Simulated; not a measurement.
ClGaO···H$_{2}$O

```xyz
6

Ga   -0.7232    0.2609   -0.7449
O     0.9242   -0.1062    0.5812
O    -0.6806   -1.3569   -1.1572
H     0.7842   -1.0374    0.3005
Cl   -1.1859    2.2974   -0.5217
H     0.8813   -0.0578    1.5421
```

The product side of a reaction path; geometry: PBE0-D4/def2-TZVP.

All numbers below come from an electronic-structure code, RKS PBE0-D4/def2-TZVPP.

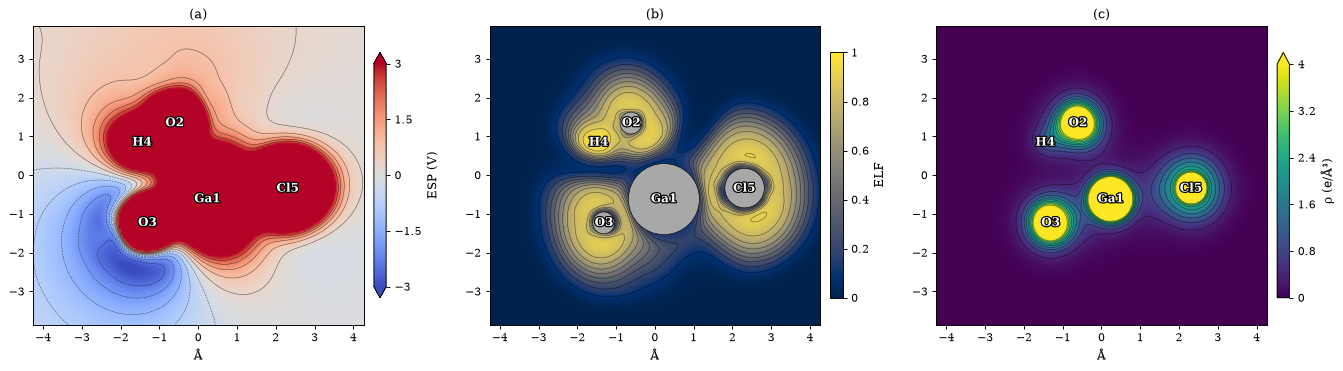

Figure 1. (a) molecular electrostatic potential; (b) electron localisation function; (c) total electron density on the plane of atoms O3, Ga1 and Cl5. Grey discs cover the atomic cores in the ELF map.

Question: Interpret the plot.

Answer: The section cuts through Ga, O, H and Cl sites.
Ga1···O2 (2.15 Å): the density falls to about 0.38 e/Å³ on the way; the ELF peaks at about 0.90 in the valence shell of O, 0.6 Å from its nucleus, and is about 0.20 at the midpoint.
Ga–O (1.67 Å): the density is about 1.2 e/Å³ at the midpoint; the ELF peaks at about 0.75 in the valence shell of O, 0.6 Å from its nucleus, and is about 0.25 at the midpoint.
Ga–Cl (2.10 Å): ρ at the midpoint is about 0.8 e/Å³; the ELF peaks at about 0.85 in the valence shell of Cl, 0.9 Å from its nucleus, and is about 0.60 at the midpoint.
O–H (0.98 Å): ρ at the midpoint is about 3.8 e/Å³; the ELF climbs to about 1 towards the hydrogen, as it does in any bond to H: an ordinary covalent bond to hydrogen.
The ELF also peaks beside O3, Cl5 and O2, away from the bonds: lone-pair regions.
Outside the dense part of the complex the potential is most negative (−3.1 V) near O3.

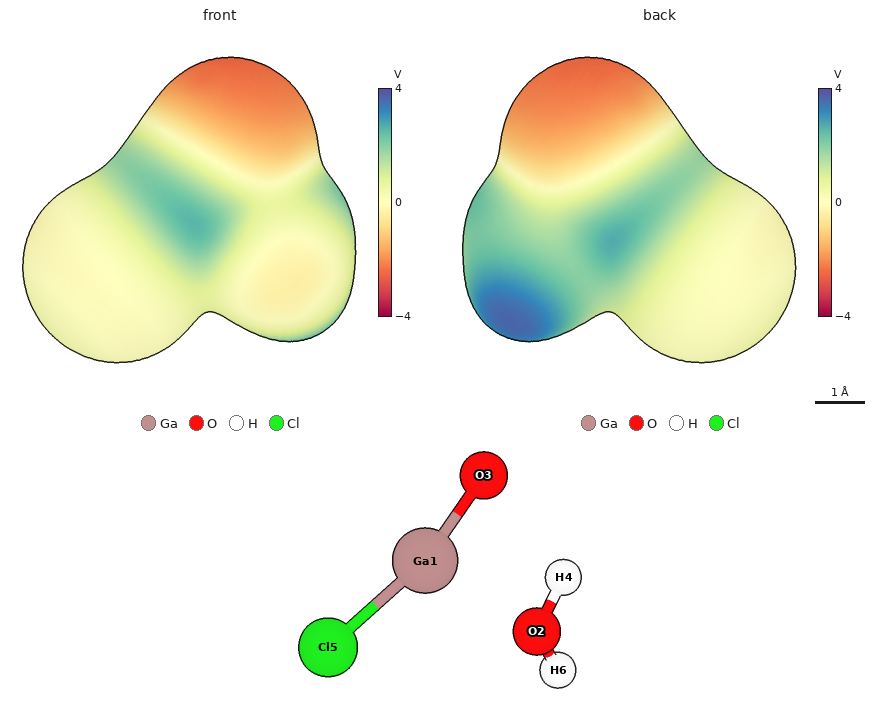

Figure 2. The molecular electrostatic potential painted on the density surface at 0.002 e/bohr³, seen from the front and from behind; the colour scale runs from red (negative) to blue (positive). The bare structure is drawn below in the same view.

Question: Where is the surface potential most negative and most positive?

Answer: The most negative region (about −2.5 V, or −58 kcal/mol for a unit charge) lies over O3, the most positive (about +3.6 V, or +83 kcal/mol for a unit charge) over H6. O3 is a likely acceptor of a hydrogen bond.

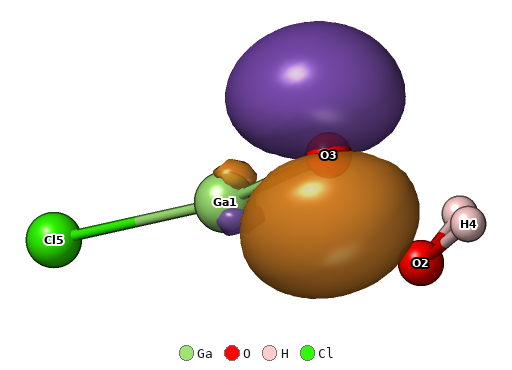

Figure 3. The HOMO−1 at ±0.2 Å⁻³ᐟ² (orange and purple are the two phases), seen from one side.

Question: What is the character of this orbital?

Answer: Its weight (Hirshfeld) is mainly on O3 (about 80 %) and Ga1 (about 20 %). Its energy is −7.45 eV.

The PBE0-D4/def2-TZVPP run behind this (6 atoms in its input) took 4.4 s (wall time) on 4 threads of AMD EPYC. Launch command: `dft run in.yaml --threads 4 --pin off --events-out ev --progress --plain --max-ram 9574MiB`. The host was shared, and the program was a development build.
